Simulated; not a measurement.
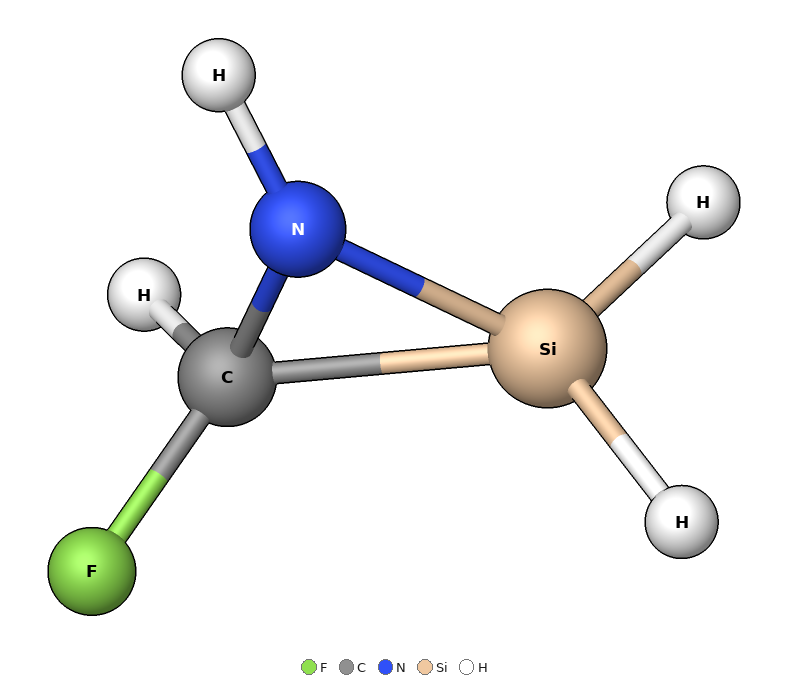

Harmonic vibrations computed with RKS PBE0-D4/def2-TZVP at a stationary point of the same level.

Q: Is this a minimum or a saddle point?

A: A minimum: no imaginary frequency, and the lowest mode lies at 261 cm⁻¹.

Q: List the wavenumbers.

A: 18 modes: 261, 334, 486, 567, 646, 658, 741, 809, 956, 1020, 1036, 1169, 1218, 1361, 2234, 2266, 3105, 3636 cm⁻¹.

Time and hardware: the PBE0-D4/def2-TZVP vibrational analysis behind this (8 atoms in its input) needed 98 s (wall time) on 2 threads of Arm Neoverse V1. The host was shared, and the program was a development build.
